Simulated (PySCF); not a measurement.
# UB3LYP/cc-pVDZ run of C2H5GeSi (SMILES [SiH2]C#[C][GeH3])

Aim: the vertical ionisation energy of C2H5GeSi at UB3LYP/cc-pVDZ, from 2 runs. Input form: a Python script.

The results are computed with PySCF 2.14.0.

1 further run of the same task is left out (set aside as unsound or not needed).

### 1 The structure to begin with

C2H5GeSi has 9 atoms, charge 0, and is taken as a doublet. As SMILES, `[SiH2]C#[C][GeH3]`. The shape is that of a PBE0-D4/def2-TZVP optimisation.

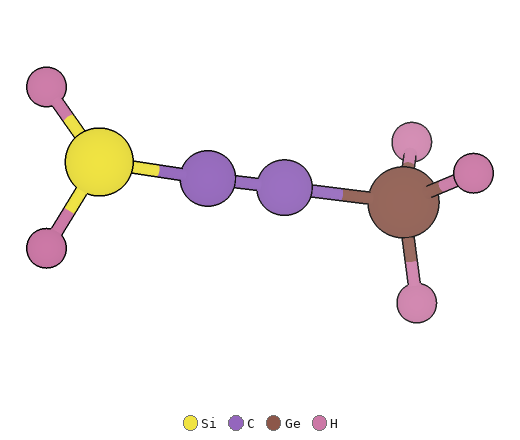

Viewed from a chosen angle; silicon yellow, carbon purple, germanium brown, hydrogen pink.

### 2 The energy at UB3LYP/cc-pVDZ

calc.py reads:

```python
# [SiH2]C#[C][GeH3]
from pyscf import gto, dft

mol = gto.M(
    atom='''
Si       0.082100       2.336500      -1.455900
C        0.032400       0.807000      -0.505500
C        0.108500      -0.236500       0.118500
Ge       0.202100      -1.863500       1.097100
H       -0.734500       2.241800      -2.691100
H       -0.281900       3.510600      -0.624700
H        1.629300      -2.414600       0.994600
H       -0.796600      -2.855500       0.490500
H       -0.152800      -1.572100       2.559500
''',
    basis='cc-pvdz',
    spin=1,
    max_memory=1860,
    verbose=3,
)

ks = dft.UKS(mol, xc='b3lyp')
ks.conv_tol = 1e-10
ks.grids.level = 5
ks.kernel()
if not ks.converged:
    ks = ks.newton().run(ks.mo_coeff, ks.mo_occ)

e_final = ks.e_tot
print('Final energy', e_final)
```

Started as:

```
$ OMP_NUM_THREADS=1 python calc.py
```

Output:

```text
WARN: HOMO -0.178905410902553 >= LUMO -0.178905410902552

converged SCF energy = -2445.63515821317  <S^2> = 0.75619314  2S+1 = 2.0061836
Final energy -2445.635158213165
```

Run time: 47 s. Hardware: 1 thread of Intel Xeon 6975P-C (Granite Rapids), shared host; peak memory 0.54 GiB.

### 3 The singlet cation

calc.py reads:

```python
from pyscf import gto, dft

molecule = gto.Mole()
molecule.atom = '''
Si   0.082100   2.336500  -1.455900
C    0.032400   0.807000  -0.505500
C    0.108500  -0.236500   0.118500
Ge   0.202100  -1.863500   1.097100
H   -0.734500   2.241800  -2.691100
H   -0.281900   3.510600  -0.624700
H    1.629300  -2.414600   0.994600
H   -0.796600  -2.855500   0.490500
H   -0.152800  -1.572100   2.559500
'''
molecule.spin = 0
molecule.max_memory = 1860
molecule.charge = 1
molecule.verbose = 3
molecule.basis = 'cc-pvdz'
molecule.build()

calc0 = dft.RKS(molecule)
calc0.xc = 'b3lyp'
calc0.conv_tol = 1e-10
calc0.grids.level = 5
calc0.kernel()
if not calc0.converged:
    calc0 = calc0.newton().run(calc0.mo_coeff, calc0.mo_occ)

etot = calc0.e_tot
print(f'total energy: {etot:.8f} hartree')
```

Started as:

```
$ OMP_NUM_THREADS=1 python calc.py
```

Output:

```text
converged SCF energy = -2445.34261408601
total energy: -2445.34261409 hartree
```

Run time: 23 s. Hardware: 1 thread of Intel Xeon 6975P-C (Granite Rapids), shared host; peak memory 0.51 GiB.

### 4 Outcome

Level: UB3LYP/cc-pVDZ.

| quantity | value |
| --- | --- |
| doublet C2H5GeSi: total energy | -2445.63516 Eh |
| doublet C2H5GeSi: dipole moment | 0.63 D |
| doublet C2H5GeSi: HOMO energy (highest over α and β) | -5.74 eV |
| doublet C2H5GeSi: LUMO energy (lowest over α and β) | -2.97 eV |
| doublet C2H5GeSi: ⟨S²⟩ | 0.756 |
| singlet cation: total energy | -2445.34261 Eh |
| singlet cation: HOMO energy | -12.94 eV |
| singlet cation: LUMO energy | -10.04 eV |
| singlet cation: HOMO–LUMO gap | 2.90 eV |
| vertical ionisation energy (to the singlet cation) | 7.961 eV |

The vertical ionisation energy comes to 7.96 eV (184 kcal/mol). Only the singlet of the ionised species was computed; a triplet could lie lower. Mulliken charges (doublet C2H5GeSi) run from -0.08 on C3 to +0.25 on Ge4.
